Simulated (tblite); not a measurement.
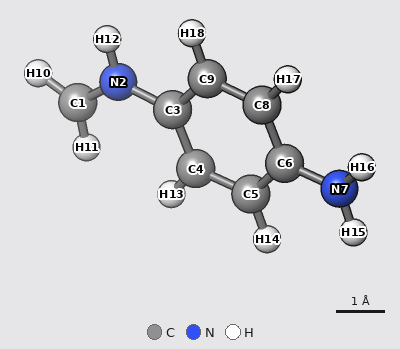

C7H9N2 (multiplicity 2), before the relaxation. The picture is a ball-and-stick view, seen at a tilt.

Method: GFN2-xTB geometry optimisation, gas phase in tblite.

```xyz
18

C     3.3190    0.0986   -0.5122
N     2.3149   -0.3580    0.2797
C     0.9411   -0.1850    0.1689
C     0.3339    0.5554   -0.8754
C    -1.0590    0.6931   -0.9312
C    -1.8941    0.1263    0.0222
N    -3.2618    0.2504   -0.0701
C    -1.2983   -0.6106    1.0524
C     0.0916   -0.7660    1.1219
H     4.3225   -0.1541   -0.2323
H     3.0806    0.6964   -1.3857
H     2.6105   -0.9176    1.0913
H     0.9302    1.0164   -1.6298
H    -1.4785    1.2619   -1.7644
H    -3.6799    0.8460   -0.7722
H    -3.8595   -0.1105    0.6797
H    -1.9234   -1.0855    1.8074
H     0.5016   -1.3508    1.9382
```

Q: Where does the relaxation end?

A: The energy falls by 11.9 kJ/mol in 48 geometry steps. H16 moves most after the best rigid fit: 0.14 Å. By element the largest moves are H 0.14 Å, N 0.12 Å, C 0.06 Å. Near-neighbour distances that change, for instance: C8–C9 1.400 → 1.374 Å, C4–C5 1.401 → 1.376 Å, N2–C3 1.389 → 1.367 Å, N2–H12 1.029 → 1.011 Å. Bond angles that change, for instance: C6–N7–H15 120.7° → 115.1°, H15–N7–H16 118.3° → 113.4°, C6–N7–H16 119.9° → 115.2°.

The structure at the end:

```xyz
18

C     3.2749    0.1284   -0.4922
N     2.2741   -0.3457    0.2958
C     0.9230   -0.1847    0.1657
C     0.3291    0.5455   -0.8777
C    -1.0386    0.6704   -0.9543
C    -1.8754    0.0800   -0.0051
N    -3.2582    0.1447   -0.1358
C    -1.2890   -0.6438    1.0366
C     0.0762   -0.7742    1.1212
H     4.2809   -0.1385   -0.2490
H     3.0515    0.6844   -1.3755
H     2.5632   -0.8877    1.0988
H     0.9457    1.0165   -1.6256
H    -1.4791    1.2361   -1.7636
H    -3.5996    0.9188   -0.6849
H    -3.7772   -0.0006    0.7166
H    -1.9217   -1.1053    1.7817
H     0.5116   -1.3379    1.9356
```

After the run, drawn alike:

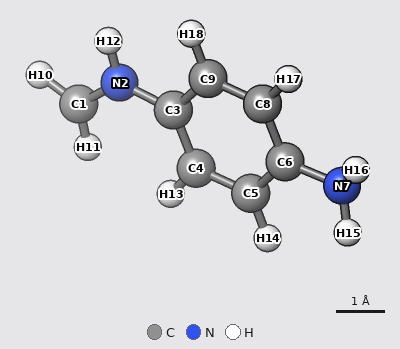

The GFN2-xTB geometry optimisation behind this (18 atoms in its input) needed 0.25 s of wall time on one thread of Arm Neoverse V2, with a peak memory of 0.18 GiB. The host was shared with other jobs.
